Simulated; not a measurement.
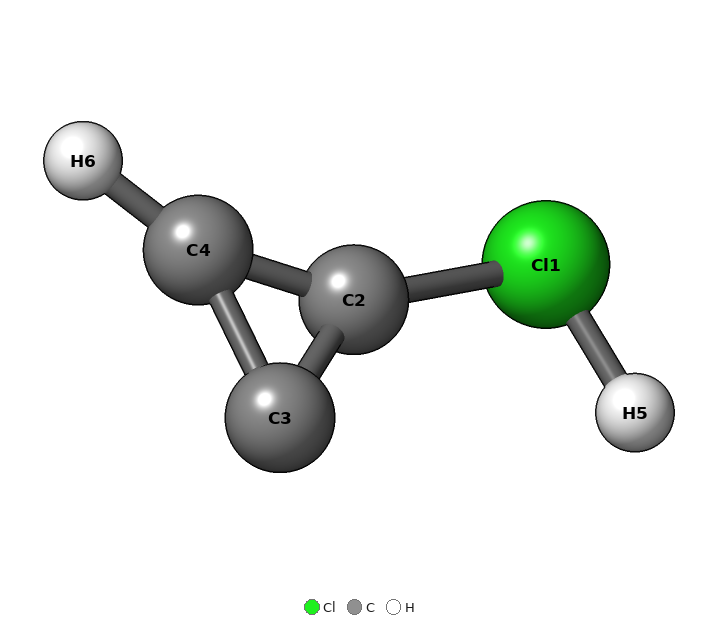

Atoms carry their numbers in the input. Charge +1, singlet. Computed geometry: PBE-D4/def2-SVP optimisation. No frequency run is at hand to confirm it as a minimum.

Which atoms are bonded, and how long are the bonds?

```tsv
bond	length (Å)
Cl1–C2	1.816
Cl1–H5	1.336
C2–C3	1.392
C2–C4	1.322
C3–C4	1.469
C4–H6	1.102
```

Time and hardware: a run of the calculation behind this (6 atoms in its input) needed 11 s of wall time on 2 threads of Arm Neoverse V2. The host was shared with other jobs. The program was a development build.
